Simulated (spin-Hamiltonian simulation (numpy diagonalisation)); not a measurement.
# Energy levels of Fe³⁺ in a magnetic field

Levels of a spin Hamiltonian for Fe³⁺ with the field along x. Spin S = 5/2; g = 2.0065, 2.0071 and 2.0109 along x, y and z; D = 3740 MHz; E = 1250 MHz.

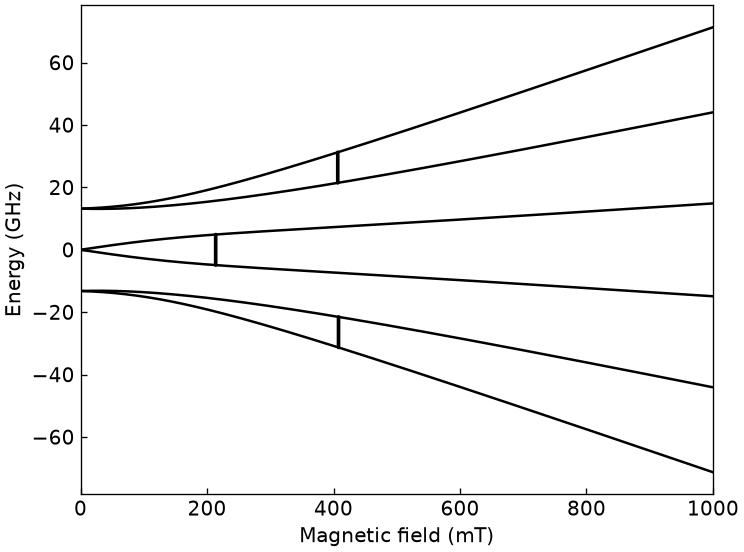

The diagram has 6 levels: 2S + 1 = 6 for the electron spin; the nucleus is left out. At zero field they fall into three groups between 0 and 26400 MHz above the lowest. The splitting is the zero-field splitting of the electron spin. Short strokes mark the allowed transitions at 9.8 GHz: 213.7 mT, 406.7 mT and 407.9 mT. Levels 2 and 3, counted from below, come closest at 153 mT, where 10500 MHz still part them. Levels 4 and 5, counted from below, come closest at 153 mT, where 10500 MHz still part them.

Unless a measurement is named, the values are calculated.
